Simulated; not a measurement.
# Sr2C3: a trial structure relaxed, part 2 of 4

Where does Sr2C3 go from the start given, corundum type (R-3c, No. 167)?

DFT PBE, scalar-relativistic, plane waves, PAW.

### Step 3. Coarse relaxation

Changes to input.yaml since step 2:

```diff
@@ -19,3 +19,3 @@
 kpoints:
-  mp_grid: { grid: [6, 6, 6] }
+  mp_grid: { grid: [3, 3, 3] }
 hamiltonian:
@@ -29 +29,6 @@
   eigenvalues: true
+relax:
+  adjacent_minimum: "off"
+  f_tol: 0.04
+  max_steps: 70
+  cell: { stress_tol: 0.4 }
```

Started as:

```sh
$ dft run input.yaml --threads 1 --pin off --max-ram 2560MiB --backend cpu --events-out ev --progress --plain --runs-dir out
```

What it wrote:

```text
Warning: RAYON_NUM_THREADS=1 ignored (pool sized by the plan → 1); use --threads N
Engine: dft, aarch64-unknown-linux-gnu
Pseudopotentials: kind: paw
Pseudopotential: Sr, paw, valence charge 10, recommended cutoff 420 eV (normal), Sr.paw
Pseudopotential: C, paw, valence charge 4, recommended cutoff 420 eV (normal), C.paw
Functional definition: PBE
  parameter kappa = 0.804
  parameter beta = 0.06672455060314922
  exchange = pbe_x(kappa = kappa, mu = beta*pi^2/3)
  correlation = pbe_c(beta = beta)
Crystal: 10 atoms, lattice volume = 178.940 Å³
Basis set: ecut = 420 eV, 3469 PW (Γ), exchange–correlation on 90×90×90 points (8 copies of the dense FFT grid, shifted against one another)
Bands: 42, of which v1, the nominal top of the filled ones, is band 32 counted from 1 (31 counted from 0)
Symmetry: 12 space group operations
Space group: R-3c (ITA 167), of the structure as read, at distance tolerance 5.6e-5 Å
k-points: 6 of 27
Non-local potential: Sr, projectors of the file, l = 0: 3, l = 1: 2, l = 2: 2
Non-local potential: C, projectors of the file, l = 0: 2, l = 1: 2, l = 2: 1
PAW form: soft (Blöchl's): semilocal exchange-correlation on the pseudo side does not see the compensation charge
PAW one-centre angular grid: Sr, 110 points (default); XC on 64 Gauss nodes
PAW one-centre angular grid: C, 110 points (default); XC on 64 Gauss nodes
Initial density: superposition of atomic densities (neutral atoms: chi_scale 0, normalization atom), corrected by the library's trained network
Initial wavefunctions: pseudopotential atomic-orbital guess
Functional: x = pbe(κ = 0.804, μ = 0.2195149727645171), c = pbe(β = 0.06672455060314922)
SCF iter   1: F=—  HF=-15655.413457 eV  |F-HF|=—  |Δ(HF+E_count)|=         —  Δρ=9.93e-3  dr2=1.18e-1  ethr=1.77e-3  ⟨swp⟩=11.0  Hψ=1491  notcnv=0
preconditioner: auto → Kerker (q_TF=auto, 2.299 Å⁻¹)  [metal: Δε(μ)=0.064 eV  Ē_g=10.218 eV  σ=0.100 eV  W_gap=0.33  n_scr=34 (ndim 8)  ℏωp=20.8 eV  f_vac=0.003  D(μ)=8.91/eV (n_scr^D=70)]
SCF iter   2: F=—  HF=-15655.393916 eV  |F-HF|=—  |Δ(HF+E_count)|=   1.95e-2  Δρ=4.86e-3  dr2=3.56e-2  ethr=1.84e-4  ⟨swp⟩=1.0  Hψ=300  notcnv=0
SCF iter   3: F=—  HF=-15655.384906 eV  |F-HF|=—  |Δ(HF+E_count)|=   9.01e-3  Δρ=7.82e-4  dr2=1.47e-3  ethr=5.56e-5  ⟨swp⟩=2.0  Hψ=288  notcnv=0
SCF iter   4: F=—  HF=-15655.384921 eV  |F-HF|=—  |Δ(HF+E_count)|=   1.57e-5  Δρ=2.20e-4  dr2=1.71e-4  ethr=2.30e-6  ⟨swp⟩=2.3  Hψ=391  notcnv=0
SCF iter   5: F=—  HF=-15655.384965 eV  |F-HF|=—  |Δ(HF+E_count)|=   4.40e-5  Δρ=8.15e-5  dr2=2.18e-5  ethr=2.67e-7  ⟨swp⟩=2.5  Hψ=391  notcnv=0
SCF iter   6: F=—  HF=-15655.385035 eV  |F-HF|=—  |Δ(HF+E_count)|=   6.93e-5  Δρ=3.31e-5  dr2=3.85e-6  ethr=3.40e-8  ⟨swp⟩=2.0  Hψ=346  notcnv=0
SCF iter   7: F=—  HF=-15655.385038 eV  |F-HF|=—  |Δ(HF+E_count)|=   3.17e-6  Δρ=1.18e-5  dr2=2.94e-7  ethr=6.01e-9  ⟨swp⟩=2.0  Hψ=364  notcnv=0
SCF iter   8: F=-15655.385038 eV  HF=-15655.385038 eV  |F-HF|=7.36e-9  |Δ(HF+E_count)|=   2.85e-7  Δρ=2.48e-6  dr2=8.75e-9  ethr=1.56e-10  ⟨swp⟩=12.5  Hψ=1373  notcnv=0
SCF 1 converged in 8 iterations: F = -15655.385038 eV  dr2 = 8.75e-9
relax step   1: F+E_penalty+E_count = -15655.38503811 eV  Δ(F+E_penalty+E_count) = +0.000e0 eV  max|allowed force component| = 9.170e-1 eV/Å  Δτ_max = 0.0000 Å  P = +13.842 GPa  Ω = 178.940 Å³  (8 SCF iters, dr2 threshold 1.00e-7 eV, accepted)
Crystal: 10 atoms, lattice volume = 204.249 Å³
Basis set: ecut = 420 eV, 4015 PW (Γ), exchange–correlation on 90×90×90 points (8 copies of the dense FFT grid, shifted against one another)
Initial density: handed on by an earlier stage of this run
Initial wavefunctions: those handed on with the density
iter 1 solved again at ethr=4.20e-4 eV; its pass at ethr=3.10e-3 eV (dr2=2.69e-1 eV) is discarded
SCF iter   1: F=—  HF=-15657.483052 eV  |F-HF|=—  |Δ(HF+E_count)|=         —  Δρ=1.13e-2  dr2=2.71e-1  ethr=4.20e-4  ⟨swp⟩=1.3  Hψ=1418  notcnv=0
preconditioner: auto → LDOS  [metal: Δε(μ)=0.078 eV  Ē_g=10.100 eV  σ=0.100 eV  W_gap=0.41  n_scr=46 (ndim 8)  ℏωp=19.4 eV  f_vac=0.016  D(μ)=12.32/eV (n_scr^D=120)  β→1.0]
SCF iter   2: F=—  HF=-15657.450902 eV  |F-HF|=—  |Δ(HF+E_count)|=   3.21e-2  Δρ=4.45e-3  dr2=5.31e-2  ethr=4.20e-4  ⟨swp⟩=2.2  Hψ=481  notcnv=0
SCF iter   3: F=—  HF=-15657.440570 eV  |F-HF|=—  |Δ(HF+E_count)|=   1.03e-2  Δρ=2.20e-3  dr2=1.34e-2  ethr=8.30e-5  ⟨swp⟩=2.0  Hψ=423  notcnv=0
SCF iter   4: F=—  HF=-15657.438538 eV  |F-HF|=—  |Δ(HF+E_count)|=   2.03e-3  Δρ=1.09e-3  dr2=2.89e-3  ethr=2.09e-5  ⟨swp⟩=3.0  Hψ=432  notcnv=0
SCF iter   5: F=—  HF=-15657.437964 eV  |F-HF|=—  |Δ(HF+E_count)|=   5.75e-4  Δρ=3.12e-4  dr2=2.83e-4  ethr=4.51e-6  ⟨swp⟩=2.0  Hψ=315  notcnv=0
SCF iter   6: F=—  HF=-15657.437935 eV  |F-HF|=—  |Δ(HF+E_count)|=   2.84e-5  Δρ=7.26e-5  dr2=1.42e-5  ethr=4.42e-7  ⟨swp⟩=2.2  Hψ=379  notcnv=0
SCF iter   7: F=-15657.437935 eV  HF=-15657.437935 eV  |F-HF|=1.32e-7  |Δ(HF+E_count)|=   5.32e-7  Δρ=1.81e-5  dr2=5.29e-7  ethr=1.56e-9  ⟨swp⟩=7.8  Hψ=1474  notcnv=0
SCF 2 converged in 7 iterations: F = -15657.437935 eV  dr2 = 5.29e-7
relax step   2: F+E_penalty+E_count = -15657.43793451 eV  Δ(F+E_penalty+E_count) = -2.053e0 eV  max|allowed force component| = 1.101e0 eV/Å  Δτ_max = 0.0970 Å  P = +4.348 GPa  Ω = 204.249 Å³  energy of the carried Pulay correction = -2.225e-2 eV  (7 SCF iters, dr2 threshold 1.00e-6 eV, accepted)
Crystal: 10 atoms, lattice volume = 220.672 Å³
Basis set: ecut = 420 eV, 4273 PW (Γ), exchange–correlation on 90×90×90 points (8 copies of the dense FFT grid, shifted against one another)
iter 1 solved again at ethr=1.66e-3 eV; its pass at ethr=3.10e-3 eV (dr2=1.06e0 eV) is discarded
SCF iter   1: F=—  HF=-15659.772243 eV  |F-HF|=—  |Δ(HF+E_count)|=         —  Δρ=2.37e-2  dr2=1.06e0  ethr=1.66e-3  ⟨swp⟩=1.0  Hψ=1379  notcnv=0
preconditioner: auto → Kerker (q_TF=auto, 2.220 Å⁻¹)  [metal: Δε(μ)=0.049 eV  Ē_g=10.244 eV  σ=0.100 eV  W_gap=0.26  n_scr=46 (ndim 8)  ℏωp=18.7 eV  f_vac=0.003  D(μ)=15.72/eV (n_scr^D=174)]
SCF iter   2: F=—  HF=-15659.607727 eV  |F-HF|=—  |Δ(HF+E_count)|=   1.65e-1  Δρ=1.18e-2  dr2=3.10e-1  ethr=1.65e-3  ⟨swp⟩=1.2  Hψ=253  notcnv=0
SCF iter   3: F=—  HF=-15659.546783 eV  |F-HF|=—  |Δ(HF+E_count)|=   6.09e-2  Δρ=1.85e-3  dr2=9.24e-3  ethr=4.85e-4  ⟨swp⟩=3.0  Hψ=382  notcnv=0
SCF iter   4: F=—  HF=-15659.548920 eV  |F-HF|=—  |Δ(HF+E_count)|=   2.14e-3  Δρ=5.57e-4  dr2=9.54e-4  ethr=1.44e-5  ⟨swp⟩=2.5  Hψ=416  notcnv=0
SCF iter   5: F=—  HF=-15659.549122 eV  |F-HF|=—  |Δ(HF+E_count)|=   2.03e-4  Δρ=2.23e-4  dr2=2.47e-4  ethr=1.49e-6  ⟨swp⟩=2.0  Hψ=416  notcnv=0
SCF iter   6: F=—  HF=-15659.549221 eV  |F-HF|=—  |Δ(HF+E_count)|=   9.89e-5  Δρ=1.10e-4  dr2=5.47e-5  ethr=3.87e-7  ⟨swp⟩=2.3  Hψ=362  notcnv=0
SCF iter   7: F=—  HF=-15659.549271 eV  |F-HF|=—  |Δ(HF+E_count)|=   4.98e-5  Δρ=2.99e-5  dr2=3.81e-6  ethr=8.54e-8  ⟨swp⟩=2.0  Hψ=417  notcnv=0
SCF iter   8: F=-15659.549277 eV  HF=-15659.549277 eV  |F-HF|=1.58e-7  |Δ(HF+E_count)|=   5.52e-6  Δρ=8.62e-6  dr2=2.22e-7  ethr=1.56e-9  ⟨swp⟩=9.0  Hψ=1216  notcnv=0
SCF 3 converged in 8 iterations: F = -15659.549277 eV  dr2 = 2.22e-7
relax step   3: F+E_penalty+E_count = -15659.54927680 eV  Δ(F+E_penalty+E_count) = -2.111e0 eV  max|allowed force component| = 1.654e0 eV/Å  Δτ_max = 0.1954 Å  P = -2.171 GPa  Ω = 220.672 Å³  energy of the carried Pulay correction = -3.520e-2 eV  (8 SCF iters, dr2 threshold 1.00e-6 eV, accepted)
[... from here on, the SCF cycles and remarks between the steps are left out ...]
relax step   4: F+E_penalty+E_count = -15662.36966588 eV  Δ(F+E_penalty+E_count) = -2.820e0 eV  max|allowed force component| = 2.738e0 eV/Å  Δτ_max = 0.1902 Å  P = -6.439 GPa  Ω = 224.657 Å³  energy of the carried Pulay correction = -3.818e-2 eV  (7 SCF iters, dr2 threshold 1.00e-6 eV, accepted)
relax step   5: F+E_penalty+E_count = -15667.05047923 eV  Δ(F+E_penalty+E_count) = -4.681e0 eV  max|allowed force component| = 4.089e0 eV/Å  Δτ_max = 0.1927 Å  P = -11.686 GPa  Ω = 224.598 Å³  energy of the carried Pulay correction = -3.814e-2 eV  (7 SCF iters, dr2 threshold 1.00e-6 eV, accepted)
relax step   6: F+E_penalty+E_count = -15670.30415612 eV  Δ(F+E_penalty+E_count) = -3.254e0 eV  max|allowed force component| = 4.795e0 eV/Å  Δτ_max = 0.0543 Å  P = -11.339 GPa  Ω = 214.678 Å³  energy of the carried Pulay correction = -3.060e-2 eV  (6 SCF iters, dr2 threshold 1.00e-6 eV, accepted)
relax step   7: F+E_penalty+E_count = -15676.23043862 eV  Δ(F+E_penalty+E_count) = -5.926e0 eV  max|allowed force component| = 3.681e0 eV/Å  Δτ_max = 0.1948 Å  P = -11.983 GPa  Ω = 213.361 Å³  energy of the carried Pulay correction = -2.957e-2 eV  (6 SCF iters, dr2 threshold 1.00e-6 eV, accepted)
relax step   8: F+E_penalty+E_count = -15673.34144285 eV  Δ(F+E_penalty+E_count) = +2.889e0 eV  max|allowed force component| = 1.530e1 eV/Å  Δτ_max = 0.1964 Å  P = +11.834 GPa  Ω = 202.338 Å³  energy of the carried Pulay correction = -2.068e-2 eV  (7 SCF iters, dr2 threshold 1.00e-6 eV, rejected (line search))
relax step   9: F+E_penalty+E_count = -15677.61048324 eV  Δ(F+E_penalty+E_count) = -1.380e0 eV  max|allowed force component| = 2.424e0 eV/Å  Δτ_max = 0.0256 Å  P = -8.531 GPa  Ω = 203.587 Å³  energy of the carried Pulay correction = -2.171e-2 eV  (8 SCF iters, accepted)
relax step  10: F+E_penalty+E_count = -15678.35226576 eV  Δ(F+E_penalty+E_count) = -7.418e-1 eV  max|allowed force component| = 5.699e-1 eV/Å  Δτ_max = 0.0381 Å  P = -2.248 GPa  Ω = 193.087 Å³  energy of the carried Pulay correction = -1.281e-2 eV  (6 SCF iters, dr2 threshold 1.00e-6 eV, accepted)
relax step  11: F+E_penalty+E_count = -15678.38422156 eV  Δ(F+E_penalty+E_count) = -3.196e-2 eV  max|allowed force component| = 5.089e-1 eV/Å  Δτ_max = 0.0062 Å  P = -2.069 GPa  Ω = 192.177 Å³  energy of the carried Pulay correction = -1.202e-2 eV  (6 SCF iters, dr2 threshold 1.00e-6 eV, accepted)
relax step  12: F+E_penalty+E_count = -15678.45713916 eV  Δ(F+E_penalty+E_count) = -7.292e-2 eV  max|allowed force component| = 1.837e-1 eV/Å  Δτ_max = 0.0861 Å  P = +0.375 GPa  Ω = 186.535 Å³  energy of the carried Pulay correction = -7.002e-3 eV  (6 SCF iters, dr2 threshold 1.00e-6 eV, accepted)
relax step  13: F+E_penalty+E_count = -15678.49331050 eV  Δ(F+E_penalty+E_count) = -3.617e-2 eV  max|allowed force component| = 2.606e-2 eV/Å  Δτ_max = 0.0574 Å  P = -0.034 GPa  Ω = 185.544 Å³  energy of the carried Pulay correction = -6.104e-3 eV  (6 SCF iters, dr2 threshold 1.00e-6 eV, accepted)
relax step  14: F+E_penalty+E_count = -15678.56531102 eV  Δ(F+E_penalty+E_count) = -7.200e-2 eV  max|allowed force component| = 3.648e-2 eV/Å  Δτ_max = 0.0000 Å  P = +0.312 GPa  Ω = 185.544 Å³  stress off target by 7.99e-1 GPa  SCF on the basis re-selected at this cell (its energy is not comparable with the rows above)  (6 SCF iters)
relax step  15: F+E_penalty+E_count = -15678.57309612 eV  Δ(F+E_penalty+E_count) = -7.785e-3 eV  max|allowed force component| = 2.437e-3 eV/Å  Δτ_max = 0.0228 Å  P = +0.103 GPa  Ω = 187.638 Å³  energy of the carried Pulay correction = -2.069e-3 eV  (6 SCF iters, dr2 threshold 1.00e-6 eV, accepted)
iter 1 solved again at ethr=8.48e-7 eV; its pass at ethr=3.10e-3 eV (dr2=5.43e-4 eV) is discarded
SCF iter   1: F=—  HF=-15678.575089 eV  |F-HF|=—  |Δ(HF+E_count)|=         —  Δρ=4.11e-5  dr2=5.96e-7  ethr=8.48e-7  ⟨swp⟩=4.0  Hψ=2136  notcnv=0
eigensolver tolerance schedule: the retry pair's looser diagonalisation over-reported the residual by 909.04 of it (diagonalisation noise at 0.33 of the residual, at the tolerance the schedule requests for it); recorded, not acted on — ethr = c·dr2/N_el stays at c = 1.0e-1
preconditioner: auto → Resta (q_TF=auto, 2.281 Å⁻¹)  ε∞=3.3  [insulator: Δε(μ)=0.209 eV  Ē_g=13.493 eV  σ=0.100 eV  W_gap=0.86  n_scr=34 (ndim 8)  ℏωp=20.3 eV  f_vac=0.000  D(μ)=1.53/eV (n_scr^D=2)  ε∞_Penn≈3.3]
SCF iter   2: F=—  HF=-15678.575170 eV  |F-HF|=—  |Δ(HF+E_count)|=   8.13e-5  Δρ=2.19e-5  dr2=1.11e-7  ethr=9.32e-10  ⟨swp⟩=3.2  Hψ=521  notcnv=0
iter 3 did not close the SCF: its close was put off for the readings that it lacked (scf_convergence_deferred on its scf_iter line)
SCF iter   3: F=-15678.575171 eV  HF=-15678.575171 eV  |F-HF|=3.03e-8  |Δ(HF+E_count)|=   8.57e-7  Δρ=4.06e-6  dr2=4.15e-9  ethr=1.73e-10  ⟨swp⟩=2.0  Hψ=421  notcnv=0
iter 4 did not close the SCF: its close was put off for the readings that it lacked (scf_convergence_deferred on its scf_iter line)
SCF iter   4: F=-15678.575171 eV  HF=-15678.575171 eV  |F-HF|=1.62e-10  |Δ(HF+E_count)|=   3.16e-8  Δρ=3.37e-7  dr2=8.05e-11  ethr=6.48e-12  ⟨swp⟩=2.2  Hψ=421  notcnv=0
iter 5 did not close the SCF: its close was put off for the readings that it lacked (scf_convergence_deferred on its scf_iter line)
SCF iter   5: F=-15678.575171 eV  HF=-15678.575171 eV  |F-HF|=7.28e-12  |Δ(HF+E_count)|=  1.82e-10  Δρ=5.26e-8  dr2=5.67e-12  ethr=1.00e-12  ⟨swp⟩=1.8  Hψ=351  notcnv=0
iter 6 did not close the SCF: its close was put off for the readings that it lacked (scf_convergence_deferred on its scf_iter line)
SCF iter   6: F=-15678.575171 eV  HF=-15678.575171 eV  |F-HF|=0.00e0  |Δ(HF+E_count)|=  7.28e-12  Δρ=1.19e-8  dr2=3.38e-13  ethr=1.00e-12  ⟨swp⟩=1.0  Hψ=252  notcnv=0
SCF iter   7: F=-15678.575171 eV  HF=-15678.575171 eV  |F-HF|=1.82e-12  |Δ(HF+E_count)|=  1.82e-12  Δρ=5.68e-9  dr2=4.45e-14  ethr=1.00e-12  ⟨swp⟩=3.5  Hψ=700  notcnv=0
SCF 16 converged in 7 iterations: F = -15678.575171 eV  dr2 = 4.45e-14
relax step  16: F+E_penalty+E_count = -15678.57517084 eV  Δ(F+E_penalty+E_count) = -2.075e-3 eV  max|allowed force component| = 2.696e-3 eV/Å  Δτ_max = 0.0000 Å  P = +0.105 GPa  Ω = 187.638 Å³  stress off target by 2.48e-1 GPa  SCF on the basis re-selected at this cell (its energy is not comparable with the rows above)  (7 SCF iters)
basis re-selected at this cell: Δ(F+E_penalty+E_count) = -2.075e-3 eV, ΔP = +0.002 GPa vs the last step (what re-selecting the basis moved, of the pressure what is left beyond the Pulay correction that the steps carried, after the strain that the cell walked since its last selection, with what the two solves' SCF thresholds leave and, on support functions, any second-order correction that the steps lacked; it is no measure of the basis error at this ecutwfc). This SCF's stress stands 2.48e-1 GPa from its target on what of the cell is left free (relax.cell.stress_tol is 4.00e-1 GPa) and its largest allowed force component is 2.70e-3 eV/Å (relax.f_tol is 4.00e-2 eV/Å): within both
SCF converged after 7 iterations
Free energy (F): -15678.575171 eV
Harris-Foulkes:  -15678.575171 eV  (|F-HF|=1.82e-12)
Internal energy: -15678.567525 eV  (E = F + TS)
E sigma→0 (E₀):  -15678.571348 eV
Entropy (-TS):   -0.007645 eV (-0.765 meV/atom)
Fermi energy:    8.187316 eV
--- Per-component energies (eV) ---
  E_band       = -361.876058
  E_kinetic    = 1511.359373
  E_local      = -3381.503661  (includes V_loc(G=0)·N_el)
  E_nonlocal   = 968.841401
  E_hartree    = 871.410911
  E_xc         = -981.896347
  E_vxc        = -1005.726947  (∫ρ·V_xc dr)
  E_paw        = -11370.309563  (= ΣΔE_a)
  E_vpaw       = -197.668081  (= ΣTr[D̂ρ^β])
  E_aug_tail   = 0.000032  (compensation charges beyond the density's cutoff)
  E_ewald      = -3296.469672
  E_smearing   = -0.007645  (= −TS)
  E_closure    = 0.000000  (closes the sum)
  Σ components = -15678.575171   (vs F -15678.575171, Δ=0.00e0)
--- Forces (eV/Å), atoms counted from 1 ---
  atom   1  Sr     0.00000000    -0.00000000     0.00220135
  atom   2  Sr     0.00000000     0.00000000    -0.00220135
  atom   3  Sr    -0.00000000     0.00000000    -0.00220135
  atom   4  Sr     0.00000000    -0.00000000     0.00220135
  atom   5  C     -0.00269625    -0.00000000     0.00000000
  atom   6  C      0.00134812    -0.00233502    -0.00000000
  atom   7  C      0.00134812     0.00233502     0.00000000
  atom   8  C      0.00269625     0.00000000    -0.00000000
  atom   9  C     -0.00134812     0.00233502     0.00000000
  atom  10  C     -0.00134812    -0.00233502    -0.00000000
  max |Σ_I F_I| component: 1.50e-17 eV/Å
--- Stress (GPa, compression-positive) ---
        0.033146       0.000000      -0.000000
        0.000000       0.033146      -0.000000
       -0.000000      -0.000000       0.247586
  P = ⅓ Tr σ = 0.1046 GPa (1.046 kbar)
--- Band table (eV; the first three rows and the last of 6) ---
  k-point 0: bands = ["-26.9353", "-26.9021", "-26.8444", "-26.8234", "-10.0551", "-9.8491", "-9.2294", "-9.2294", "-9.1510", "-9.1509", "-9.1509", "-8.9512", "-8.9512", "-8.9374", "-8.7591", "-8.7591", "-8.6145", "-8.2935", "0.1711", "0.1711", "0.3443", "0.3443", "2.8127", "2.8259", "3.0012", "3.9232", "6.1227", "6.1227", "6.3404", "6.3404", "8.0443", "8.0443", "9.0965", "9.0965", "9.2643", "10.1663", "11.3815", "11.3815", "11.8913", "11.8913", "12.0242", "12.0242"]
  k-point 1: bands = ["-26.9104", "-26.8912", "-26.8582", "-26.8453", "-10.1240", "-10.0061", "-9.2785", "-9.2692", "-9.2536", "-9.0923", "-9.0242", "-8.9921", "-8.8976", "-8.8214", "-8.7876", "-8.7489", "-8.3974", "-8.3277", "0.0884", "0.1864", "0.3139", "0.3983", "2.8280", "2.9248", "3.6223", "4.1477", "5.7022", "5.7889", "5.9820", "6.0721", "7.9124", "7.9846", "8.2963", "8.8253", "9.9563", "10.7818", "11.0554", "11.1243", "11.5731", "11.7874", "11.9968", "12.3777"]
  k-point 2: bands = ["-26.9072", "-26.8955", "-26.8538", "-26.8485", "-10.1505", "-9.9923", "-9.3400", "-9.1930", "-9.1751", "-9.1540", "-9.0417", "-8.9828", "-8.8902", "-8.8170", "-8.7886", "-8.7606", "-8.3726", "-8.3592", "0.1135", "0.1365", "0.2970", "0.4206", "2.8433", "2.9102", "3.6314", "4.1382", "5.5283", "5.8912", "6.0080", "6.1436", "7.6806", "7.7259", "8.7981", "9.1419", "9.9169", "10.3475", "10.9869", "11.2733", "11.6065", "11.7823", "12.5015", "12.5776"]
  k-point 5: bands = ["-26.9047", "-26.8975", "-26.8551", "-26.8478", "-10.0905", "-10.0624", "-9.3434", "-9.2349", "-9.1571", "-9.1330", "-9.0378", "-8.9897", "-8.8630", "-8.8252", "-8.8012", "-8.7291", "-8.3871", "-8.3601", "0.0864", "0.1637", "0.3406", "0.3798", "2.8134", "2.8149", "3.9333", "3.9440", "5.5689", "5.8471", "5.9378", "6.2027", "7.5697", "7.8906", "8.5583", "8.9815", "10.3250", "10.3628", "11.0631", "11.3514", "11.5143", "11.7108", "12.5659", "12.6457"]
--- Relaxed structure (14 steps of the walk, 13 accepted, 2 SCFs on fresh bases) ---
  F+E_penalty+E_count = -15678.57517084 eV   max|allowed force component| = 2.696e-3 eV/Å   (the final SCF, on the basis selected at the relaxed cell)
  cell:  # Å, volume = 187.6385 Å³
    - [2.8714659683151527, 1.6578416497558817, 6.569373652498926]
    - [-2.8714659683151527, 1.6578416497558817, 6.569373652498926]
    - [-8.216015961085857e-35, -3.3156832995709262, 6.569373652483995]
  atoms:
    - { symbol: Sr, position: [0.8866400041230136, 0.8866400041230136, 0.8866400041230135] }
    - { symbol: Sr, position: [0.6133599958769863, 0.6133599958769863, 0.6133599958769863] }
    - { symbol: Sr, position: [0.1133599958769864, 0.1133599958769864, 0.11335999587698636] }
    - { symbol: Sr, position: [0.3866400041230135, 0.3866400041230135, 0.38664000412301347] }
    - { symbol: C, position: [-0.10111027509523773, 0.6011102750952378, 0.75] }
    - { symbol: C, position: [0.75, -0.10111027509523812, 0.6011102750952376] }
    - { symbol: C, position: [0.6011102750952377, 0.75, -0.10111027509523784] }
    - { symbol: C, position: [1.1011102750952375, 0.3988897249047621, 0.24999999999999983] }
    - { symbol: C, position: [0.2499999999999999, 1.101110275095238, 0.39888972490476216] }
    - { symbol: C, position: [0.3988897249047623, 0.25000000000000006, 1.1011102750952377] }
```

Wall time 57 s (1 thread of Arm Neoverse V2, shared host); peak memory 0.43 GiB.

The steps of the relaxation:

| step | E - E(step 1) (eV/cell) | largest force component (eV/Å) | pressure (GPa) | volume (Å³) |
| --- | --- | --- | --- | --- |
| 1 | 0.0000 | 0.9170 | 13.84 | 178.94 |
| 2 | -2.0529 | 1.1014 | 4.35 | 204.25 |
| 3 | -4.1642 | 1.6543 | -2.17 | 220.67 |
| 4 | -6.9846 | 2.7380 | -6.44 | 224.66 |
| 5 | -11.6654 | 4.0895 | -11.69 | 224.60 |
| 6 | -14.9191 | 4.7952 | -11.34 | 214.68 |
| 7 | -20.8454 | 3.6808 | -11.98 | 213.36 |
| 8 | -17.9564 | 15.3023 | 11.83 | 202.34 |
| 9 | -22.2254 | 2.4243 | -8.53 | 203.59 |
| 10 | -22.9672 | 0.5699 | -2.25 | 193.09 |
| 11 | -22.9992 | 0.5089 | -2.07 | 192.18 |
| 12 | -23.0721 | 0.1837 | 0.38 | 186.54 |
| 13 | -23.1083 | 0.0261 | -0.03 | 185.54 |
| 14 | -23.1803 | 0.0365 | 0.31 | 185.54 |
| 15 | -23.1881 | 0.0024 | 0.10 | 187.64 |
| 16 | -23.1901 | 0.0027 | 0.10 | 187.64 |

Step 1 is the start. Steps 14, 16 each repeat the geometry before them on a plane-wave basis chosen anew, so the energy can jump there without any move. Step 8 was tried and not accepted.

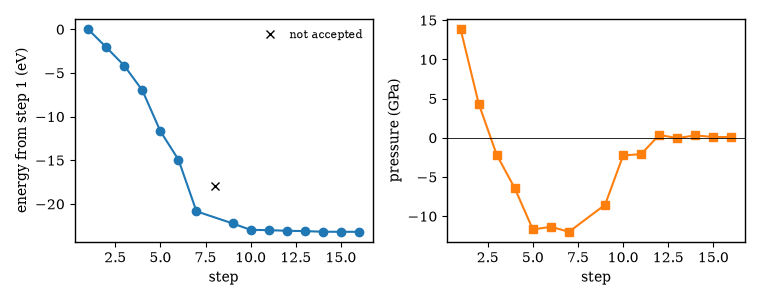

Energy and pressure along the relaxation.

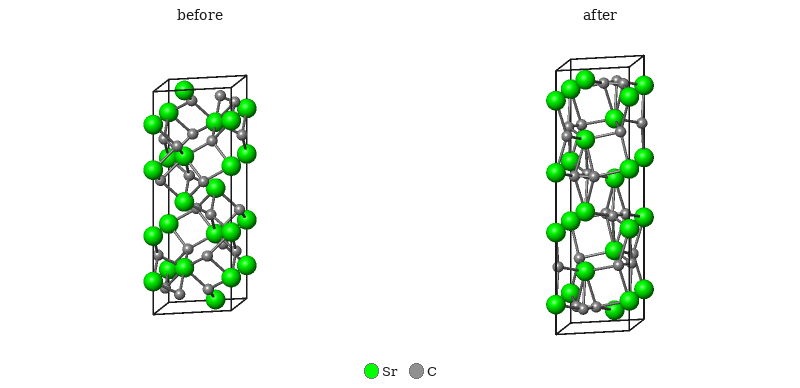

Before and after, at one scale.

Lengths and angles in the start's conventional setting:

|  | before | after | change |
| --- | --- | --- | --- |
| a (Å) | 6.101 | 5.743 | -5.9 % |
| b (Å) | 6.101 | 5.743 | -5.9 % |
| c (Å) | 16.656 | 19.708 | +18.3 % |
| volume (Å³/atom) | 17.89 | 18.76 | +4.9 % |
| shortest distance (Å) | 2.377 | 1.481 | -37.7 % |
| space group (0.01 Å) | R-3c | R-3c | same |

Forces and stress were held to the start's 12 operations: a distortion of lower symmetry was not tested.

(Continued in part 3 of 4.)
